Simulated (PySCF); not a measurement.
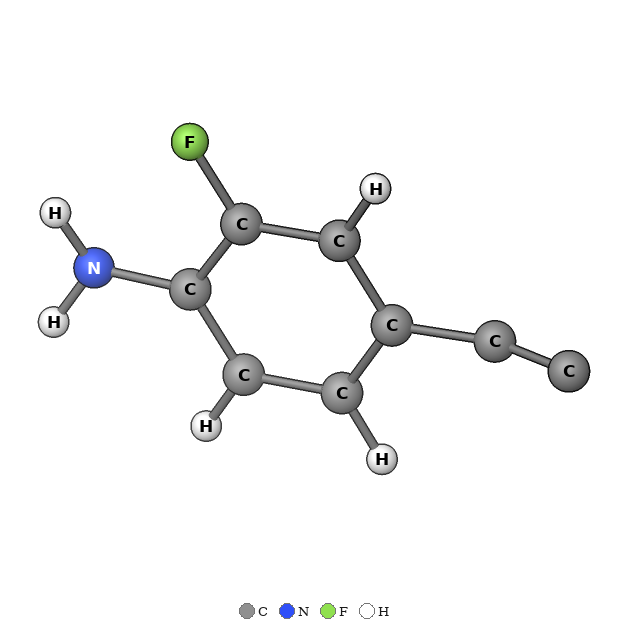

The species is neutral and a spin doublet. Computed geometry: GFN2-xTB optimisation. No frequency run is at hand to confirm it as a minimum. Properties computed with UKS B3LYP, pcH-1 on C F H N, non-relativistic (PySCF 2.14.0).

**Give the ⟨S²⟩ of the determinant at this level.**

0.771.

**What is the isotropic g value?**

2.00366.

Cost: the PySCF run behind this (15 atoms in its input) needed 2.1 min of wall time on one thread of Arm Neoverse V2, with a peak memory of 0.97 GiB. The host was shared, so the time is rough.
